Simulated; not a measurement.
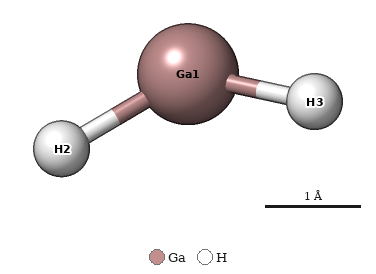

Fig. 1: The input geometry (ball-and-stick view, seen at an oblique angle; atoms are numbered from 1 in the order of the input). Sticks mark near contacts. Bond lengths as drawn: Ga–H 1.56 Å.

Geometry relaxation, with input and output: GaH2

- system: GaH2, multiplicity 2
- method: r2SCAN/def2-SVP, UKS

Figures and captions count atoms from 1; the log counts them from 0 in places.

Input file
```yaml
crystal:
  periodic: [false, false, false]
  atoms:
    - {symbol: Ga, position_ang: [-0.381300, -1.593600, 0.007200]}
    - {symbol: H, position_ang: [-0.231900, -2.886400, 0.876300]}
    - {symbol: H, position_ang: [-1.190600, -1.536800, -1.330700]}
basis:
  gaussian:
    orbitals: def2-SVP
magnetization:
  spin_polarized: true
  initial_magnetization: 1
hamiltonian:
  xc: r2scan
relax: {}
```

Launch command:
```bash
dft run job.yaml --threads 1 --pin off --max-ram 3480MiB --events-out events.jsonl --progress --plain --runs-dir runs
```

Output
```
The last accepted step is kept in runs//last_step.txt (removed where the run ends without a failure and the disk answers)
Functional definition: r2SCAN
  name "r2SCAN"
  parameter k0 = 0.174
  parameter k1 = 0.065
  parameter a1 = 4.9479
  exchange = r2scan_x(k0 = k0, k1 = k1, a1 = a1)
  correlation = r2scan_c
471 factors; their error is unknown
mean field evaluation 1: about -52400.9958 eV, gradient 1.5e1 eV
mean field evaluation 2: about -52400.9222 eV, gradient 1.9e1 eV
mean field evaluation 4: about -52401.7744 eV, gradient 2.8e-1 eV
mean field evaluation 8: about -52401.7526 eV, gradient 1.1e-3 eV
mean field -52401.75256614 eV, -1925.7288876221 hartree, gradient 6.5e-5 eV, S^2 0.752345; 0 other end points of the search recorded, 0 dependent functions left out
the calculation of the forces begins
reference -52401.75257829 eV, -1925.7288880685 hartree; 17, 16 occupied and 25, 26 virtual orbitals, 471 factors
relax step   1: F+E_penalty+E_count = -52401.75256614 eV  Δ(F+E_penalty+E_count) = +0.000e0 eV  max|allowed force component| = 3.580e-1 eV/Å  Δτ_max = 0.0000 Å  (26 SCF iters, accepted)
these checks for a lower state are left out or cut short: starts, cluster_reference, orbital_swaps, neighbouring_geometries, increment
471 factors; their error is unknown
mean field evaluation 16: about -52401.7635 eV, gradient 1.9e-2 eV
mean field -52401.76349266 eV, -1925.7292891643 hartree, gradient 5.1e-5 eV, S^2 0.752545; 0 other end points of the search recorded, 0 dependent functions left out
the calculation of the forces begins
reference -52401.76350481 eV, -1925.7292896106 hartree; 17, 16 occupied and 25, 26 virtual orbitals, 471 factors
relax step   2: F+E_penalty+E_count = -52401.76349266 eV  Δ(F+E_penalty+E_count) = -1.093e-2 eV  max|allowed force component| = 8.179e-2 eV/Å  Δτ_max = 0.0375 Å  (28 SCF iters, accepted)
these checks for a lower state are left out or cut short: starts, cluster_reference, orbital_swaps, neighbouring_geometries, increment
471 factors; their error is unknown
mean field -52401.76419624 eV, -1925.7293150204 hartree, gradient 3.8e-5 eV, S^2 0.752606; 0 other end points of the search recorded, 0 dependent functions left out
the calculation of the forces begins
reference -52401.76420838 eV, -1925.7293154665 hartree; 17, 16 occupied and 25, 26 virtual orbitals, 471 factors
relax step   3: F+E_penalty+E_count = -52401.76419624 eV  Δ(F+E_penalty+E_count) = -7.036e-4 eV  max|allowed force component| = 1.413e-2 eV/Å  Δτ_max = 0.0110 Å  (30 SCF iters, accepted)
these checks for a lower state are left out or cut short: starts, cluster_reference, orbital_swaps, neighbouring_geometries, increment
471 factors; their error is unknown
mean field -52401.76423619 eV, -1925.7293164885 hartree, gradient 3.4e-5 eV, S^2 0.752601; 0 other end points of the search recorded, 0 dependent functions left out
the calculation of the forces begins
reference -52401.76424833 eV, -1925.7293169346 hartree; 17, 16 occupied and 25, 26 virtual orbitals, 471 factors
relax step   4: F+E_penalty+E_count = -52401.76423619 eV  Δ(F+E_penalty+E_count) = -3.995e-5 eV  max|allowed force component| = 1.126e-3 eV/Å  Δτ_max = 0.0028 Å  (22 SCF iters, accepted)
471 factors; their error is unknown
mean field evaluation 32: about -52401.7642 eV, gradient 3.4e-5 eV
```

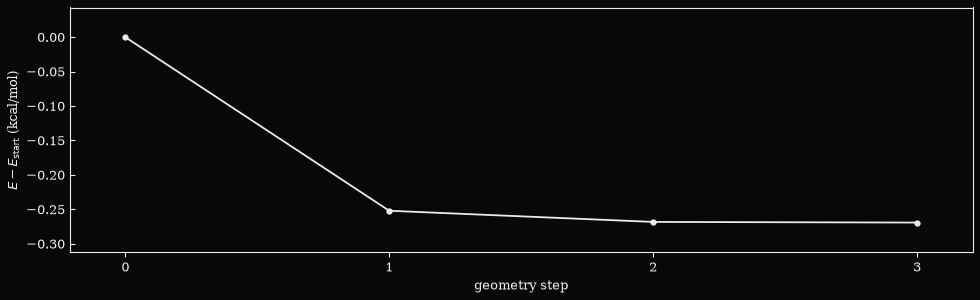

Fig. 2: Progress of the relaxation, step by step (the first geometry is step 0 here and step 1 in the log).

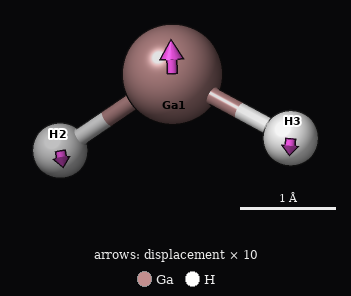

Fig. 3: The starting structure with the displacements as pink arrows, magnified 10 times (ball-and-stick view, seen at a tilt). The two geometries are laid on each other by the best rigid fit. The energy falls by 0.27 kcal/mol in 3 geometry steps. Largest force component: 0.36 eV/Å at the start, 0.0011 eV/Å at the end. The largest move after the best rigid fit is that of Ga1, 0.038 Å. Largest moves by element: Ga 0.038 Å, H 0.019 Å. Distances before and after: Ga1–H2 1.565 → 1.590 Å. Among the angles that change: H2–Ga1–H3 123.7° → 120.0°. (Atoms are counted from 1 in the order of the input.)

```
mean field -52401.76423619 eV, -1925.7293164885 hartree, gradient 3.4e-5 eV, S^2 0.752601; 1 other end points of the search recorded, 0 dependent functions left out
the calculation of the forces begins
reference -52401.76424833 eV, -1925.7293169346 hartree; 17, 16 occupied and 25, 26 virtual orbitals, 471 factors
Total energy: -52401.76424833 eV, -1925.7293169346 hartree
Atom 0 at    -0.364335    -1.561934     0.019305 Å, force    -0.000604    -0.001126    -0.000431 eV/Å
Atom 1 at    -0.241340    -2.900846     0.868024 Å, force     0.000269     0.000608     0.000140 eV/Å
Atom 2 at    -1.198125    -1.554020    -1.334530 Å, force     0.000335     0.000518     0.000291 eV/Å
Dipole moment:     0.018871     0.035336     0.013410 e Å
```

Trajectory as extended XYZ (Å, eV, eV/Å), 4 frames, from step=1 to step=4
```
3
Properties=species:S:1:pos:R:3:forces:R:3 step=1 energy=-52401.75257
Ga   -0.3813   -1.5936    0.0072    0.1931   0.3580   0.1391
H    -0.2319   -2.8864    0.8763   -0.0217  -0.2831   0.1022
H    -1.1906   -1.5368   -1.3307   -0.1715  -0.0749  -0.2413
3
Properties=species:S:1:pos:R:3:forces:R:3 step=2 energy=-52401.76349
Ga   -0.3645   -1.5622    0.0192    0.0328   0.0605   0.0237
H    -0.2442   -2.8966    0.8614    0.0141  -0.0728   0.0581
H    -1.1951   -1.5580   -1.3278   -0.0468   0.0123  -0.0818
3
Properties=species:S:1:pos:R:3:forces:R:3 step=3 energy=-52401.76420
Ga   -0.3651   -1.5633    0.0188   -0.0015  -0.0027  -0.0011
H    -0.2400   -2.9015    0.8704   -0.0052   0.0096  -0.0130
H    -1.1987   -1.5520   -1.3364    0.0067  -0.0069   0.0141
3
Properties=species:S:1:pos:R:3:forces:R:3 step=4 energy=-52401.76424
Ga   -0.3643   -1.5619    0.0193   -0.0006  -0.0011  -0.0004
H    -0.2413   -2.9008    0.8680    0.0003   0.0006   0.0001
H    -1.1981   -1.5540   -1.3345    0.0003   0.0005   0.0003
```

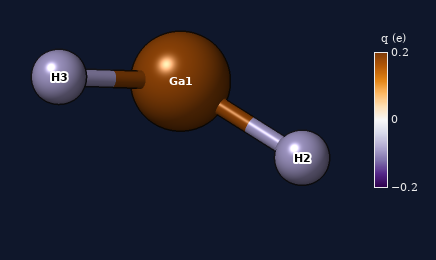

Fig. 4: Mulliken charges, as the colour of each atom (ball-and-stick view, seen at an oblique angle; atoms are numbered from 1 in the order of the input). By element: Ga +0.19 and H −0.09 e.

Results in brief

```csv
quantity,value
outcome,converged
total energy,−1925.729317 hartree
basis functions,42
largest force,0.001 eV/Å
⟨S²⟩,0.753
SCF solution under orbital rotations,stable
dipole moment,0.20 D
hardware,"1 thread of Arm Neoverse V1, 24 GiB of memory available, shared host"
wall time,8.7 s
peak memory,0.12 GiB
```
